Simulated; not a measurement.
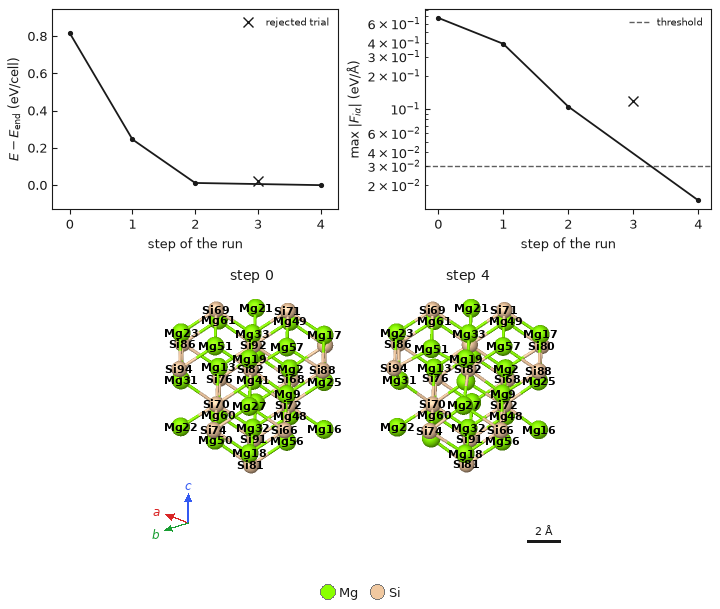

First and last geometry of a relaxation of a defect cell of composition Mg₆₃Si₃₁, with the history of the run. A ball-and-stick model of the atoms within 5.8 Å of the atom that moves most (axes of the cell of the calculation (origin shifted)), seen from a free direction.

Theory: DFT, PBEsol, PAW, plane waves. Set-up: plane-wave cutoff 420 eV; k-point mesh 1 × 1 × 1; mesh shifted by (0.25, 0.25, 0.25); no spin polarisation; atoms relaxed in a fixed cell; force threshold 0.03 eV/Å; at most 80 steps.

What do the curves and the structures tell?

It converged. Over 3 accepted moves (4 points after the start) the energy falls by 0.817 eV per cell of the calculation. Largest force component: 0.68 eV/Å at the start, 0.015 eV/Å at the end. The line search rejected the trial step at point 3 of the run, counted from 0. The atom that moves furthest is a Mg atom (0.22 Å roughly along +b). By element the largest moves are Mg 0.22 Å, Si 0.16 Å. The lattice vectors keep their values. Among the contacts that change: Mg–Si 2.786 → 2.666 Å, Mg–Si 2.703 → 2.818 Å, Mg–Si 2.759 → 2.867 Å, Mg–Si 2.787 → 2.688 Å. Among the angles between lasting bonds that change: Si–Mg–Si 108.8° → 121.7°, Si–Mg–Si 109.9° → 102.6°, Si–Mg–Si 111.3° → 107.3°. Cost: 14 s on 1 × NVIDIA H100 80GB HBM3 with 4 threads of AMD EPYC 7R13 Processor, peak memory 1.6 GiB.
